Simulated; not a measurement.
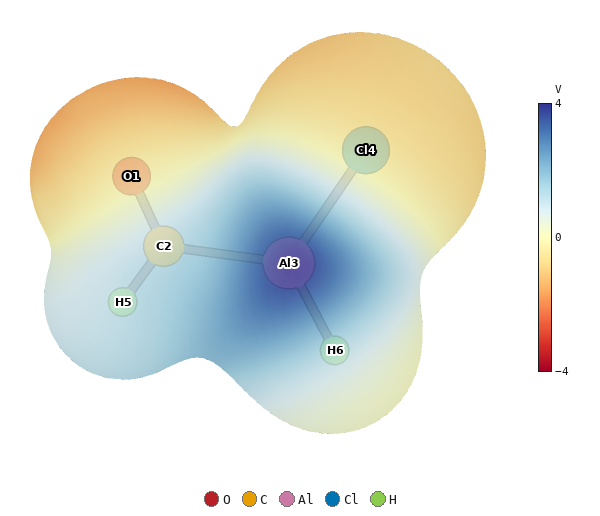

CH2AlClO (SMILES O=[CH][AlH][Cl]). The molecular electrostatic potential painted on the density surface at 0.002 e/bohr³, seen across its widest extent; the colour scale runs from red (negative) to blue (positive).

The calculation used RKS B3LYP/6-31G.

```xyz
6

O     1.1915   -1.4780   -0.7100
C     1.0304   -0.2852   -0.4055
Al   -0.7295    0.4283    0.3322
Cl   -2.3475   -1.0328    0.5953
H     1.8776    0.4239   -0.5396
H    -1.0225    1.9437    0.7276
```

> Which sites attract a positive test charge, and which a negative one?

A positive charge is drawn to the negative regions and a negative charge to the positive ones. The most negative region (about −1.6 V, or −37 kcal/mol for a unit charge) lies over O1, the most positive (about +3.7 V, or +85 kcal/mol for a unit charge) over Al3. O1 is a likely acceptor of a hydrogen bond.

Run time: the B3LYP/6-31G relaxation behind this (6 atoms in its input) took 15 s (wall time) on one thread of Intel Xeon Platinum 8581C (Emerald Rapids), with a peak memory of 0.17 GiB. The host was shared, so the time is rough. The program was a development build.
